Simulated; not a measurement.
**Run report: Ni3Pt2, geometry relaxation (part 1 of 3)**

Ni3Pt2 (5 atoms in the cell), computed with DFT PBE, scalar-relativistic, plane waves, PAW, spin-polarised.

The structure was made by a generator, so it may or may not be a known phase. Figures and captions count atoms from 1; the log counts them from 0 in places.

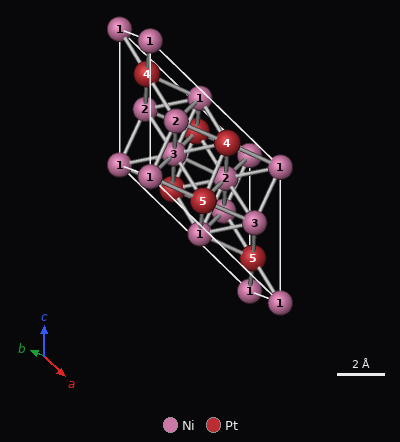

Figure 1. The structure as given in the input (ball-and-stick view of the cell 2 times as large as that of the calculation, set on its symmetry axes, seen slightly off an axis; atoms are numbered from 1 in the order of the input). An atom can appear more than once, as a periodic image.

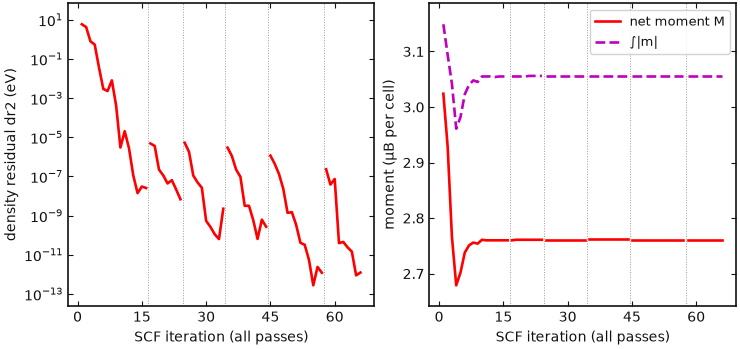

Figure 2. Convergence of the self-consistent field: density residual dr2 and magnetic moment against the SCF iteration. The dotted lines part the SCF passes of the relaxation: geometry steps, rejected trials and re-solves on a re-selected basis. The 6 passes take 8 to 16 iterations each, 66 in all. The net moment goes from 3.0 to 2.8 μB per cell.

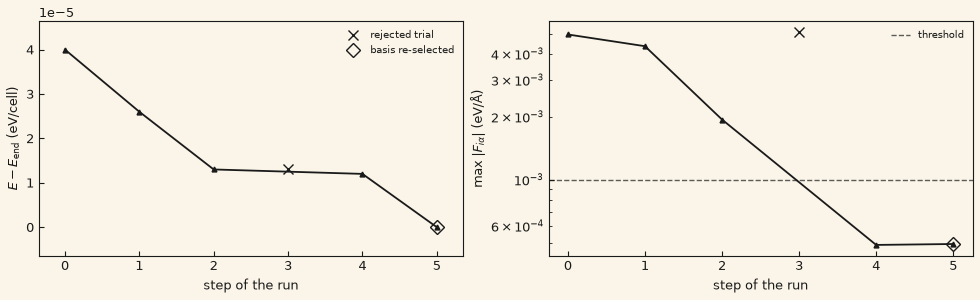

Figure 3. Progress of the relaxation, step by step (the first geometry is step 0 here and step 1 in the log). Over 4 geometry steps the energy falls by next to nothing (0.0 meV per cell of the calculation). Largest force component: 0.005 eV/Å at the start, 0.00049 eV/Å at the end. Pressure: 0.09 GPa at the start and 0.00 GPa at the end. The line search rejected the trial step at point 3 (counted from 0) and went back. The atoms keep their places relative to the cell (all moves are under 0.005 Å). The space group stays C2/m (No. 12). A last SCF at the same geometry on a re-selected plane-wave basis shifts the energy by next to nothing (0.0 meV per cell of the calculation). (Atoms are counted from 1 in the order of the input.)

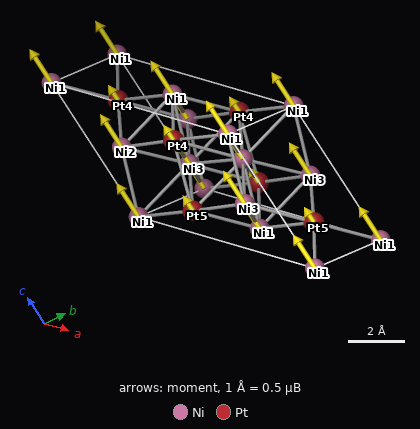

Figure 4. Magnetic moments of the sites as yellow arrows (ball-and-stick view of the cell 2 times as large as that of the calculation, set on its symmetry axes, seen at an oblique angle; atoms are numbered from 1 in the order of the input); small moments hardly show. The run is collinear, so the axis drawn is arbitrary. Site moments: Ni1 (0.74 μB); Ni2, Ni3 (0.73 μB); Pt4, Pt5 (0.34 μB). They are counted near the atoms and needn't add up to the moment of the cell.

The input and output of the run follow.

### Input
```yaml
crystal:
  lattice:
    - [4.1250689265, -1.8711710345, 0.0054917873]
    - [4.1250689265, 1.8711710345, 0.0054917873]
    - [-4.0759938819, 0.0, 4.1955431688]
  atoms:
    - { symbol: Ni, position: [0.0, 0.0, 0.0], spin: 0.83 }
    - { symbol: Ni, position: [0.1981312822, 0.1981312822, 0.5942833319], spin: 0.82 }
    - { symbol: Ni, position: [0.8018687178, 0.8018687178, 0.4057166681], spin: 0.82 }
    - { symbol: Pt, position: [0.5923482193, 0.5923482193, 0.7987983317], spin: 0.4 }
    - { symbol: Pt, position: [0.4076517807, 0.4076517807, 0.2012016683], spin: 0.4 }
basis:
  ecutwfc: 420
kpoints:
  mp_grid: { grid: [12, 12, 10] }
hamiltonian:
  xc: pbe
scf:
  occupations: { method: gaussian, width: 0.2 }
output:
  forces: true
  stress: true
  eigenvalues: true
  populations: true
magnetization:
  spin_polarized: true
relax:
  adjacent_minimum: "off"
  f_tol: 0.001
  max_steps: 60
  cell: { stress_tol: 0.01 }
```

Command:
```bash
dft run input.yaml --threads 4 --pin off --max-ram 8192MiB --backend cpu --events-out ev --progress --plain --runs-dir out
```

### The program's output
```
Engine: dft, aarch64-unknown-linux-gnu
Pseudopotentials: kind: paw
Pseudopotential: Ni, paw, valence charge 18, recommended cutoff 420 eV (normal), Ni.paw
Pseudopotential: Pt, paw, valence charge 18, recommended cutoff 420 eV (normal), Pt.paw
Functional definition: PBE
  parameter kappa = 0.804
  parameter beta = 0.06672455060314922
  exchange = pbe_x(kappa = kappa, mu = beta*pi^2/3)
  correlation = pbe_c(beta = beta)
Crystal: 5 atoms, lattice volume = 64.852 Å³
Basis set: ecut = 420 eV, 1257 PW (Γ), exchange–correlation on 64×64×80 points (8 copies of the dense FFT grid, shifted against one another)
Bands: 56, of which v1, the nominal top of the filled ones, is band 45 counted from 1 (44 counted from 0)
Symmetry: 4 space group operations
Space group: C2/m (ITA 12), of the structure as read, at distance tolerance 4.0e-5 Å
Magnetic group: BNS 12.58 (UNI 65), of the structure as read, at distance tolerance 4.0e-5 Å
k-points: 398 of 1440
Non-local potential: Ni, projectors of the file, l = 0: 3, l = 1: 2, l = 2: 3, l = 3: 1
Non-local potential: Pt, projectors of the file, l = 0: 3, l = 1: 2, l = 2: 2, l = 3: 1
PAW form: soft (Blöchl's): semilocal exchange-correlation on the pseudo side does not see the compensation charge
PAW one-centre angular grid: Ni, 590 points (default); XC on 64 Gauss nodes
PAW one-centre angular grid: Pt, 590 points (default); XC on 64 Gauss nodes
Initial density: superposition of atomic densities (chi_scale 0.1, normalization cell)
Starting moments: Σ|m| = 3.27 μB on 5 of 5 sites
Initial wavefunctions: pseudopotential atomic-orbital guess
Functional: x = pbe(κ = 0.804, μ = 0.2195149727645171), c = pbe(β = 0.06672455060314922)
SCF iter   1: F=—  HF=-42562.457508 eV  |F-HF|=—  |Δ(HF+E_count)|=         —  Δρ=4.40e-2 (↑4.09e-2 ↓4.40e-2)  dr2=5.89e0  dr2_m=1.08e-1  M=3.024 μB ∫|m|=3.149 μB  β_m=0.30  ethr=3.10e-3  ⟨swp⟩=5.0  Hψ=135842  notcnv=0  defer=247
Mixer restart at iter 1: flushing history
preconditioner: auto → Kerker (q_TF=auto, 2.881 Å⁻¹)  [metal: Δε(μ)=0.000 eV  Ē_g=8.711 eV  σ=0.200 eV  W_gap=0.00  n_scr=16 (ndim 8)  ℏωp=32.6 eV  f_vac=0.000  D(μ)=7.83/eV (n_scr^D=106)]
spin=Collinear: Kerker preconditioning applied to the charge; magnetization (m = ρ↑ − ρ↓) channel mixes plain (no charge-response kernel on spin).
SCF iter   2: F=—  HF=-42563.544095 eV  |F-HF|=—  |Δ(HF+E_count)|=    1.09e0  Δρ=3.41e-2 (↑3.35e-2 ↓3.41e-2)  dr2=4.26e0  dr2_m=3.33e-2  M=2.929 μB ∫|m|=3.094 μB  β_m=0.65  ethr=3.10e-3  ⟨swp⟩=2.0  Hψ=56695  notcnv=0  defer=2355
SCF iter   3: F=—  HF=-42566.001624 eV  |F-HF|=—  |Δ(HF+E_count)|=    2.46e0  Δρ=2.99e-2 (↑2.99e-2 ↓2.55e-2)  dr2=7.94e-1  dr2_m=4.30e-3  M=2.766 μB ∫|m|=3.042 μB  β_m=0.55  ethr=3.10e-3  ⟨swp⟩=3.2  Hψ=88942  notcnv=0  defer=2355
SCF iter   4: F=—  HF=-42565.657371 eV  |F-HF|=—  |Δ(HF+E_count)|=   3.44e-1  Δρ=1.78e-2 (↑9.44e-3 ↓1.78e-2)  dr2=5.42e-1  dr2_m=1.42e-2  M=2.679 μB ∫|m|=2.961 μB  β_m=0.58  ethr=8.82e-4  ⟨swp⟩=2.0  Hψ=89971  notcnv=0  defer=2448
SCF iter   5: F=—  HF=-42565.611826 eV  |F-HF|=—  |Δ(HF+E_count)|=   4.55e-2  Δρ=3.37e-3 (↑2.81e-3 ↓3.37e-3)  dr2=3.64e-2  dr2_m=4.81e-4  M=2.702 μB ∫|m|=2.982 μB  β_m=0.79  ethr=6.02e-4  ⟨swp⟩=1.4  Hψ=45177  notcnv=0  defer=2448
SCF iter   6: F=—  HF=-42565.620539 eV  |F-HF|=—  |Δ(HF+E_count)|=         —  Δρ=1.44e-3 (↑1.44e-3 ↓1.44e-3)  dr2=2.94e-3  dr2_m=5.48e-4  M=2.738 μB ∫|m|=3.023 μB  β_m=0.79  ethr=4.04e-5  ⟨swp⟩=1.7  Hψ=67956  notcnv=0  defer=2432
Mixer restart at iter 6: flushing history
SCF iter   7: F=—  HF=-42565.621813 eV  |F-HF|=—  |Δ(HF+E_count)|=   1.27e-3  Δρ=1.94e-3 (↑9.37e-4 ↓1.94e-3)  dr2=2.28e-3  dr2_m=6.05e-4  M=2.751 μB ∫|m|=3.040 μB  β_m=0.90  ethr=3.27e-6  ⟨swp⟩=2.0  Hψ=73427  notcnv=0  defer=2432
SCF iter   8: F=—  HF=-42565.623278 eV  |F-HF|=—  |Δ(HF+E_count)|=   1.47e-3  Δρ=3.01e-3 (↑1.52e-3 ↓3.01e-3)  dr2=8.02e-3  dr2_m=4.95e-4  M=2.756 μB ∫|m|=3.048 μB  β_m=0.26  ethr=2.54e-6  ⟨swp⟩=2.0  Hψ=81399  notcnv=0  defer=2432  recentre
SCF iter   9: F=—  HF=-42565.621990 eV  |F-HF|=—  |Δ(HF+E_count)|=   1.29e-3  Δρ=9.72e-4 (↑5.73e-4 ↓9.72e-4)  dr2=4.11e-4  dr2_m=2.55e-4  M=2.754 μB ∫|m|=3.045 μB  β_m=0.61  ethr=2.54e-6  ⟨swp⟩=2.0  Hψ=79613  notcnv=0  defer=2432
SCF iter  10: F=—  HF=-42565.622184 eV  |F-HF|=—  |Δ(HF+E_count)|=   1.93e-4  Δρ=9.56e-5 (↑5.04e-5 ↓9.56e-5)  dr2=2.99e-6  dr2_m=2.75e-6  M=2.761 μB ∫|m|=3.055 μB  β_m=0.59  ethr=4.57e-7  ⟨swp⟩=2.0  Hψ=66300  notcnv=0  defer=2432
SCF iter  11: F=—  HF=-42565.622186 eV  |F-HF|=—  |Δ(HF+E_count)|=   2.78e-6  Δρ=1.81e-4 (↑6.21e-5 ↓1.81e-4)  dr2=2.03e-5  dr2_m=3.83e-6  M=2.760 μB ∫|m|=3.055 μB  β_m=0.59  ethr=3.32e-9  ⟨swp⟩=2.0  Hψ=81707  notcnv=0  defer=2432
SCF iter  12: F=—  HF=-42565.622190 eV  |F-HF|=—  |Δ(HF+E_count)|=   3.53e-6  Δρ=7.32e-5 (↑1.79e-5 ↓7.32e-5)  dr2=2.76e-6  dr2_m=9.02e-7  M=2.760 μB ∫|m|=3.055 μB  β_m=0.79  ethr=3.32e-9  ⟨swp⟩=2.0  Hψ=77389  notcnv=0  defer=2432
SCF iter  13: F=—  HF=-42565.622190 eV  |F-HF|=—  |Δ(HF+E_count)|=   2.08e-7  Δρ=7.44e-6 (↑4.67e-6 ↓7.44e-6)  dr2=1.12e-7  dr2_m=5.66e-9  M=2.760 μB ∫|m|=3.054 μB  β_m=0.90  ethr=3.07e-9  ⟨swp⟩=2.1  Hψ=55099  notcnv=0  defer=2432
SCF iter  14: F=—  HF=-42565.622190 eV  |F-HF|=—  |Δ(HF+E_count)|=   8.29e-9  Δρ=2.94e-6 (↑2.07e-6 ↓2.94e-6)  dr2=1.40e-8  dr2_m=4.98e-10  M=2.760 μB ∫|m|=3.055 μB  β_m=0.95  ethr=1.25e-10  ⟨swp⟩=2.3  Hψ=67747  notcnv=0  defer=2432
SCF iter  15: F=—  HF=-42565.622190 eV  |F-HF|=—  |Δ(HF+E_count)|=   4.74e-9  Δρ=6.55e-6 (↑1.11e-6 ↓6.55e-6)  dr2=3.03e-8  dr2_m=4.63e-9  M=2.760 μB ∫|m|=3.055 μB  β_m=0.97  ethr=1.56e-11  ⟨swp⟩=1.1  Hψ=46953  notcnv=0  defer=2432  recentre
SCF iter  16: F=-42565.622190 eV  HF=-42565.622190 eV  |F-HF|=2.37e-8  |Δ(HF+E_count)|=  5.24e-10  Δρ=4.99e-6 (↑1.52e-6 ↓4.99e-6)  dr2=2.56e-8  dr2_m=2.09e-9  M=2.760 μB ∫|m|=3.054 μB  ethr=1.56e-11  ⟨swp⟩=8.1  Hψ=177755  notcnv=0
SCF 1 converged in 16 iterations: F = -42565.622190 eV  dr2 = 2.56e-8
  greatest PAW one-centre occupation: 1.001 electrons in one spin orbital (limit 2), on the Ni atom at site 0 (counted from 0), in its partial waves of l = 1
relax step   1: F+E_penalty+E_count = -42565.62219021 eV  Δ(F+E_penalty+E_count) = +0.000e0 eV  max|allowed force component| = 4.950e-3 eV/Å  Δτ_max = 0.0000 Å  P = +0.091 GPa  Ω = 64.852 Å³  (16 SCF iters, dr2 threshold 1.00e-7 eV, accepted)
Crystal: 5 atoms, lattice volume = 64.882 Å³
Initial density: handed on by an earlier stage of this run
Starting moments: Σ|m| = 3.27 μB on 5 of 5 sites; this step starts from the density that it was given
Initial wavefunctions: those handed on with the density
iter 1 solved again at ethr=6.57e-9 eV; its pass at ethr=3.10e-3 eV (dr2=5.91e-6 eV) is discarded
SCF iter   1: F=—  HF=-42565.622204 eV  |F-HF|=—  |Δ(HF+E_count)|=         —  Δρ=6.15e-5 (↑6.15e-5 ↓5.79e-5)  dr2=4.81e-6  dr2_m=3.48e-7  M=2.760 μB ∫|m|=3.055 μB  β_m=0.65  ethr=6.57e-9  ⟨swp⟩=3.1  Hψ=197323  notcnv=0
preconditioner: auto → none  [metal: Δε(μ)=0.000 eV  Ē_g=9.026 eV  σ=0.200 eV  W_gap=0.00  n_scr=4 (ndim 8)  ℏωp=32.6 eV  f_vac=0.000  D(μ)=7.37/eV (n_scr^D=96)]
SCF iter   2: F=—  HF=-42565.622204 eV  |F-HF|=—  |Δ(HF+E_count)|=   8.90e-8  Δρ=6.25e-5 (↑3.85e-5 ↓6.25e-5)  dr2=3.59e-6  dr2_m=1.51e-7  M=2.761 μB ∫|m|=3.055 μB  β_m=0.38  ethr=5.34e-9  ⟨swp⟩=2.1  Hψ=76418  notcnv=0
SCF iter   3: F=—  HF=-42565.622204 eV  |F-HF|=—  |Δ(HF+E_count)|=   6.88e-7  Δρ=2.33e-5 (↑2.33e-5 ↓2.04e-5)  dr2=2.23e-7  dr2_m=1.21e-7  M=2.761 μB ∫|m|=3.055 μB  β_m=0.42  ethr=3.99e-9  ⟨swp⟩=2.0  Hψ=63778  notcnv=0
SCF iter   4: F=—  HF=-42565.622204 eV  |F-HF|=—  |Δ(HF+E_count)|=   2.78e-7  Δρ=1.91e-5 (↑5.95e-6 ↓1.91e-5)  dr2=1.12e-7  dr2_m=7.39e-8  M=2.761 μB ∫|m|=3.055 μB  β_m=0.47  ethr=2.48e-10  ⟨swp⟩=2.6  Hψ=74310  notcnv=0
SCF iter   5: F=—  HF=-42565.622204 eV  |F-HF|=—  |Δ(HF+E_count)|=   3.64e-7  Δρ=1.17e-5 (↑3.49e-6 ↓1.17e-5)  dr2=4.37e-8  dr2_m=2.98e-8  M=2.761 μB ∫|m|=3.056 μB  β_m=0.73  ethr=1.24e-10  ⟨swp⟩=2.0  Hψ=69703  notcnv=0
SCF iter   6: F=—  HF=-42565.622204 eV  |F-HF|=—  |Δ(HF+E_count)|=   1.77e-7  Δρ=7.76e-6 (↑4.12e-6 ↓7.76e-6)  dr2=6.41e-8  dr2_m=6.33e-9  M=2.761 μB ∫|m|=3.056 μB  β_m=0.63  ethr=4.85e-11  ⟨swp⟩=2.0  Hψ=74739  notcnv=0
SCF iter   7: F=—  HF=-42565.622204 eV  |F-HF|=—  |Δ(HF+E_count)|=   3.73e-9  Δρ=4.06e-6 (↑3.14e-6 ↓4.06e-6)  dr2=2.15e-8  dr2_m=9.72e-10  M=2.761 μB ∫|m|=3.056 μB  β_m=0.49  ethr=4.85e-11  ⟨swp⟩=2.0  Hψ=80499  notcnv=0
SCF iter   8: F=-42565.622204 eV  HF=-42565.622204 eV  |F-HF|=5.40e-9  |Δ(HF+E_count)|=   2.14e-9  Δρ=1.98e-6 (↑1.78e-6 ↓1.98e-6)  dr2=6.82e-9  dr2_m=4.42e-10  M=2.761 μB ∫|m|=3.056 μB  ethr=2.39e-11  ⟨swp⟩=2.0  Hψ=129383  notcnv=0
SCF 2 converged in 8 iterations: F = -42565.622204 eV  dr2 = 6.82e-9
relax step   2: F+E_penalty+E_count = -42565.62220436 eV  Δ(F+E_penalty+E_count) = -1.416e-5 eV  max|allowed force component| = 4.350e-3 eV/Å  Δτ_max = 0.0003 Å  P = -0.005 GPa  Ω = 64.882 Å³  energy of the carried Pulay correction = -1.280e-5 eV  (8 SCF iters, dr2 threshold 7.53e-8 eV, accepted)
```

A run of the PBE cell relaxation behind this (5 atoms in its input) took 6.7 min of wall time on 4 threads of Arm Neoverse V1, with a peak memory of 2.1 GiB. The host was shared with other jobs. The program was a development build.
